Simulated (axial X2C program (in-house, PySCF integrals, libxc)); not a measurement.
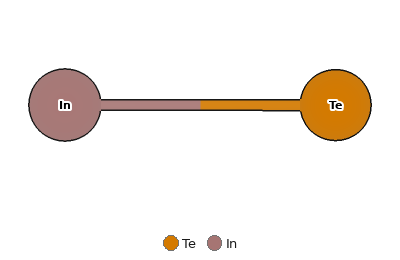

**Figure 1.** The molecule at the reference distance of 2.851 Å.

**TeIn: relativistic diatomic calculation**

- system: TeIn. The reference is closed-shell TeIn⁺; the roots are the vertical energy changes on adding an electron to it, which gives states of TeIn. The distance is the PBE0 minimum at charge 0.
- method: EOM-EA-CCSD, two-component X2C with atomic mean-field Coulomb and Gaunt terms, Te dyall-acv3z, In dyall-acv3z (cores contracted) (axial X2C program (in-house, PySCF integrals, libxc))

## The input
```
{"zs": [52, 49], "q": 0, "bas": ["dyall-acv3z", "dyall-acv3z"], "r0": 2.64, "eom": "ea", "thr": -1.0, "nmax": 92, "grid": [1, 0.96, 1.045, 0.92, 1.09, 1.15]}
```

The line is the task of a batch: nuclear charges, charge, bases, a first guess of the distance and further settings. This report covers the levels named above. The log is that of the reference distance 2.851 Å.

Hardware: 1 thread of Arm Neoverse V2, 112 GiB of memory available, shared host.

The run was one of a batch that the task file lists, launched with:
```bash
python <driver script> task.json out
```

## Log
```
two-component X2C + atomic mean field  HF
basis functions 285  fitting functions 1447  grid points 5807
iter        total energy     max residual
   1     -12663.676200117     2.29e-01
   2     -12663.712155811     4.32e-03
   3     -12663.713217769     1.15e-03
   4     -12663.713379912     6.88e-04
   5     -12663.713432657     3.33e-04
   6     -12663.713465941     2.56e-04
   7     -12663.713480862     2.20e-04
   8     -12663.713491269     1.46e-04
   9     -12663.713498867     7.64e-05
  10     -12663.713501993     1.32e-05
  11     -12663.713502034     6.78e-06
  12     -12663.713502043     2.43e-06
  13     -12663.713502044     7.72e-07
converged
one-electron -18321.81557516  Coulomb 5525.60735978  exact exchange -333.12172035  xc functional 0.00000000  nuclear repulsion 472.93705136  atomic mean-field constant -7.32061767
correlated 8  virtual 374  natural virtual 92  E(MP2) -0.141421140  MP2 remainder -0.013369852
iter   CCSD correlation   residual
   1     -0.149528751   1.74e-01
   2     -0.160979589   1.02e-01
   3     -0.163757209   5.87e-02
   4     -0.165385121   3.63e-02
   5     -0.165802523   1.46e-02
   6     -0.165843559   7.90e-03
   7     -0.165930306   6.14e-03
   8     -0.165944362   4.24e-03
   9     -0.165953113   2.41e-03
  10     -0.165972390   1.37e-03
  11     -0.165986261   9.12e-04
  12     -0.165992154   6.07e-04
  13     -0.165993541   4.44e-04
  14     -0.165995214   2.86e-04
  15     -0.165997903   1.40e-04
  16     -0.165999703   7.67e-05
  17     -0.166000738   4.99e-05
  18     -0.166001076   3.58e-05
  19     -0.166001347   2.79e-05
  20     -0.166001579   1.98e-05
  21     -0.166001748   1.32e-05
  22     -0.166001890   9.39e-06
  23     -0.166001918   6.53e-06
  24     -0.166001923   5.14e-06
(T) -0.009289245089567067  T1 0.0277  D1 0.0450  max T2 0.239
EOM-EA-CCSD roots
2*Omega      energy/Eh   energy/eV  one-particle weight
    1      -0.28118897     -7.6515      0.925
    1      -0.18907929     -5.1451      0.781
    1      -0.17985901     -4.8942      0.170
    1      -0.12594248     -3.4271      0.870
    1      -0.12111485     -3.2957      0.023
    3      -0.20567429     -5.5967      0.013
    3      -0.18355876     -4.9949      0.906
    3      -0.11733247     -3.1928      0.000
    3      -0.10353225     -2.8173      0.000
    5      -0.11294057     -3.0733      0.000
    5      -0.09899143     -2.6937      0.000
    7      -0.10022147     -2.7272      0.000
```

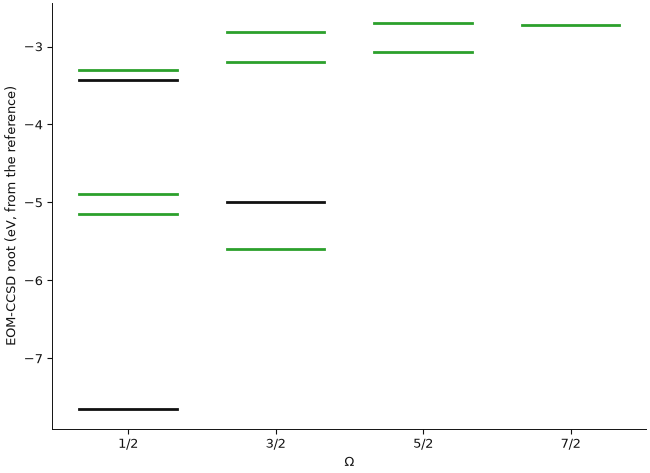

**Figure 2.** EOM-CCSD roots by Ω at 2.85 Å; roots whose one-particle weight is under 0.8 have the second colour. The lowest has Ω = 1/2 and lies at −7.652 eV, with one-particle weight 0.92. 9 of the 12 roots are less well described at this level.

## Results in brief

- outcome: converged
- HF energy of the reference TeIn⁺: −12663.71350 hartree
- MP2 energy of the reference TeIn⁺: −12663.85492 hartree
- CCSD energy of the reference TeIn⁺ (with the MP2 share of the virtual spinors left out of the coupled-cluster step): −12663.89287 hartree
- CCSD(T) energy of the reference TeIn⁺: −12663.90216 hartree
- T1 diagnostic (spinor form; for a closed shell √2 times the usual value): 0.028
- wall time: 17 s
- peak memory: 0.77 GiB
